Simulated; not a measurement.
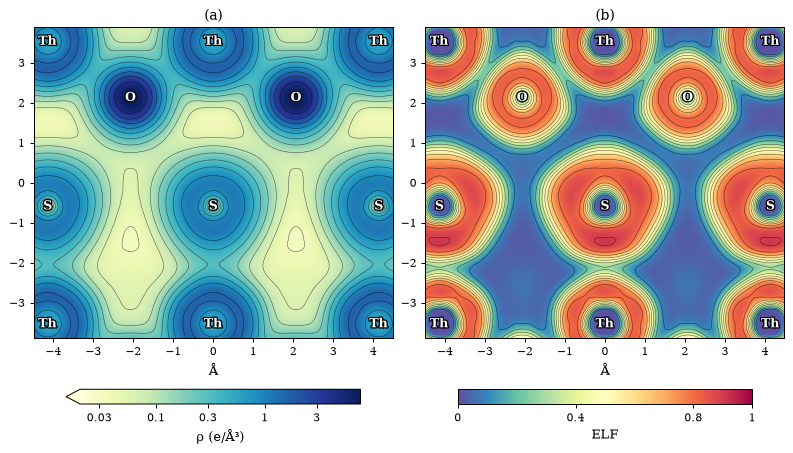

ThSO. (a) valence electron density; (b) electron localisation function on the (010) plane of the conventional cell.

Space group P4/nmm; a generated structure, not necessarily the stable one; built by placing these elements on a known structure type; changed on purpose from its base cell (shift of S5 along [0 0 1], its symmetry partners moved alike: -0.150 A in the relaxed cell; volume per atom at fixed shape 20.1460); not relaxed (largest force 1.1 eV/Å); computed pressure about −13 GPa in this cell.

Theory: DFT PBE, scalar-relativistic, plane waves, PAW.

In a PAW calculation such maps are meaningful between the atoms, not at the nuclei.

Q: Describe what can be read from this map.

A: The plane passes through Th, O and S nuclei.
Th–O (2.50 Å): ρ at the midpoint is about 0.44 e/Å³, with its minimum of 0.4 e/Å³ about 1.4 Å from Th; the ELF is about 0.30 at the midpoint (no localised pair shows between them).
Th–S (2.94 Å): ρ at the midpoint is about 0.31 e/Å³; the ELF peaks at about 0.90 in the valence shell of S, 0.9 Å from its nucleus, and drops to about 0.30 between the two atoms; no shared electron pair shows on this line.
Between the atoms the lowest density in this plane is 0.03 e/Å³.
The features right at Th lie inside the PAW spheres, where the map follows smoothed inner orbitals and isn't to be read closely.

Run time: the PBE single point behind this (6 atoms in its input) needed 3.9 s on 4 threads of Arm Neoverse V1, with a peak memory of 0.51 GiB. Command: `dft run input.yaml --threads 4 --pin off --max-ram 10240MiB --backend cpu --events-out ev --progress --plain --runs-dir out`. The host was shared, and the program was a development build.
